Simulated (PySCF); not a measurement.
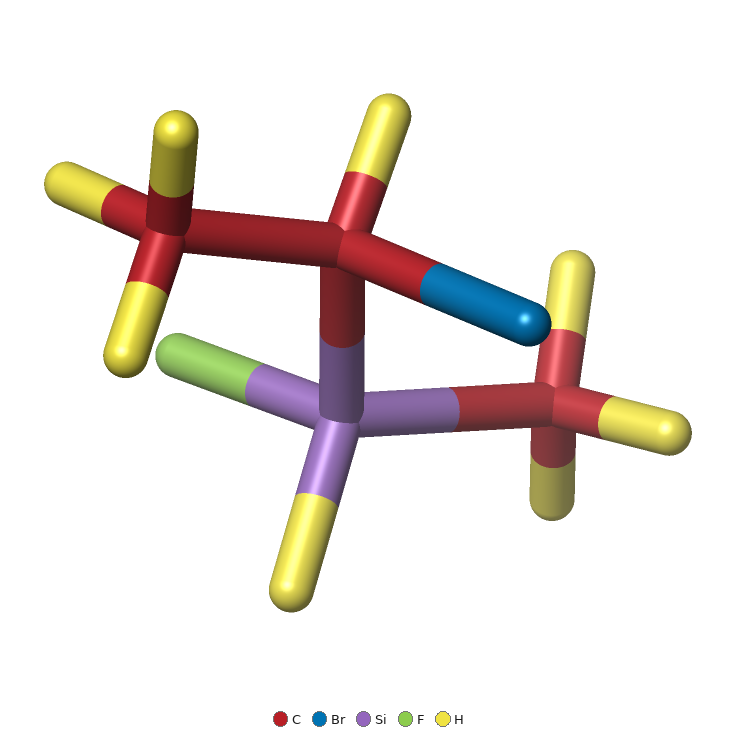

Computed geometry: GFN2-xTB optimisation. No frequency run is at hand to confirm it as a minimum. Level of theory: CAM-B3LYP/def2-SVPD, gas phase (PySCF 2.14.0). Excitations: vertical, linear response.

Q: What is the HOMO energy (Kohn–Sham orbital)?

A: −9.19 eV.

Q: What is the dipole moment?

A: 0.62 D.

Q: Estimate the LUMO energy (Kohn–Sham orbital).

A: 0.46 eV.

Q: Estimate the brightest of the 8 lowest singlets.

A: 7.68 eV.

The geometry is semi-empirical. Around Br, Si such bond lengths and angles can be off by a tenth of an ångström or more and by several degrees, and values that hang on the shape move with them.

Timing: the TDDFT CAM-B3LYP/def2-SVPD run behind this (14 atoms in its input) took 88 s on one thread of Arm Neoverse N1, with a peak memory of 0.95 GiB. The host was shared, so the time is rough.
